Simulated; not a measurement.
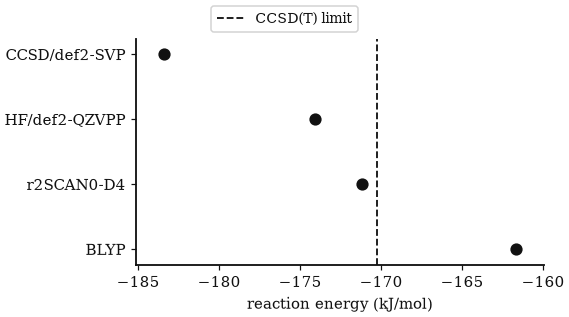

Electronic reaction energy of BSi₂H₆F (FB[SiH2][SiH3]) + CH₇GeN (C[NH][GeH3]) → CH₇BFGeN (C[N]([GeH3])BF) + Si₂H₆ ([SiH3][SiH3]) (SMILES in brackets) at several levels (functionals in def2-TZVPP unless a basis is named), isolated molecules at PBE0-D4 triple-zeta geometries, minima by their frequencies, no zero-point or thermal terms. The line is frozen-core CCSD(T) at the basis limit (MP2 extrapolated from triple and quadruple zeta, plus CCSD(T) less MP2 in a smaller set). No dispersion term is added to BLYP. The distance of CCSD/def2-SVP to the limit includes basis error.

**Which level comes closest to the line (CCSD(T) limit), and which misses most?**

Closest r2SCAN0-D4 (−171.2 kJ/mol), against −170.3 kJ/mol; farthest CCSD/def2-SVP (−183.4 kJ/mol).

**Give the values.**

```csv
level,kJ/mol,less CCSD(T) limit
CCSD/def2-SVP,−183.4,−13.1
HF/def2-QZVPP,−174.1,−3.8
r2SCAN0-D4,−171.2,−0.9
BLYP,−161.7,8.6
CCSD(T) limit,−170.3,0.0
```

Caveats: no scalar relativity up to krypton; outer-core shells are correlated without core-valence functions, which makes the correlated values less sure; one conformer of each flexible molecule.
